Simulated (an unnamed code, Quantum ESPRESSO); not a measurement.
**SrO (001), rock salt: a film clamped to its substrate**

A thin film takes the in-plane lattice of its substrate and is free along the normal. How do the free axis and the stress follow the misfit? The strained cell has c along the film normal; unstrained it is a = 3.6222 Å, b = 3.6222 Å, c = 5.1225 Å, α = 90.00°, β = 90.00°, γ = 90.00°, with 4 atoms.

Calculated with the unnamed code, PBEsol, PAW files of the set soft_1, cutoff 600 eV, Fermi–Dirac smearing 0.02 eV, k-mesh 8×8×6, no spin polarisation, no spin-orbit coupling.

Relaxed positions at 0 %:

```
atom       x       y       z
  Sr  0.0000  0.0000  0.0000
  Sr  0.5000  0.5000  0.5000
   O  0.0000  0.0000  0.5000
   O  0.5000  0.5000  0.0000
```

| ε∥ (%) | a (Å) | c (Å) | ε⊥ (%) | σ (GPa, tension positive) |
| --- | --- | --- | --- | --- |
| −3 | 3.5135 | 5.2103 | 1.713 | −7.64 |
| −2 | 3.5497 | 5.1796 | 1.115 | −4.75 |
| 0 | 3.6222 | 5.1225 | 0.000 | 0.00 |
| 1 | 3.6584 | 5.0959 | −0.520 | 1.93 |
| 2 | 3.6946 | 5.0706 | −1.014 | 3.61 |
| 3 | 3.7309 | 5.0466 | −1.482 | 5.06 |

**Question.** A film of this kind shows the reflection with d = c/4 at 2θ = 73.489° (Cu Kα1, λ = 1.5406 Å). What are its in-plane strain and stress?

Least squares with y = y0 + y1 ε + y2 ε² (ε in %) gives ε⊥ = 0.000 + (−0.5324) ε + (0.0129) ε² and σ = −0.01 + (2.108) ε + (−0.142) ε² GPa. The linear terms put the ratio of free to applied strain at −0.532 and the biaxial modulus at 211 GPa.

Bragg's law gives c = 4λ/(2 sin θ) = 5.1504 Å, so ε⊥ = 0.543 %. Solving the quadratic for the root near zero gives ε∥ = −1.00 % and σ = −2.25 GPa. The run was made at −1 % and its stress is −2.21 GPa.

For a cubic crystal strained in (001), ε⊥/ε∥ = −R with R = 2C12/C11, the modulus is C11 + C12 − 2C12²/C11 = C11(1 + R/2 − R²/2), so C11 = 187 GPa and C12 = 50 GPa.

The negative ε² term means that the crystal stiffens in compression and softens in tension.

The same fit over all rows at other levels or in other programs gives the strain ratio = −0.531 with PBEsol (Quantum ESPRESSO, GBRV).

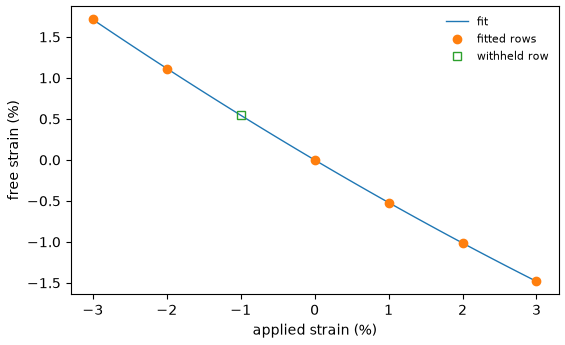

The fitted law, the rows behind it and the withheld row.

Wall times in the study that this comes from, which may hold more runs than are used here (PBEsol, SrO), on shared hosts:

| program | run | atoms | k-mesh | cutoff | hardware | runs | wall time |
| --- | --- | --- | --- | --- | --- | --- | --- |
| unnamed code | cell relaxation | 2 | 9×9×9 | 600 eV | 4 threads of Arm Neoverse V2 | 1 | 1.9 s |
| unnamed code | cell relaxation and bands | 4 | 8×8×6 | 600 eV | 4 threads of Arm Neoverse V2 | 7 | 8.3 to 10 s each |

[Logs are printed without paths, hosts, clocks, repeated set-up lines and the standing remarks that a program may print on its own settings, such as how far it seeks lower states.]

[This study's Quantum ESPRESSO runs used version 7.5.]
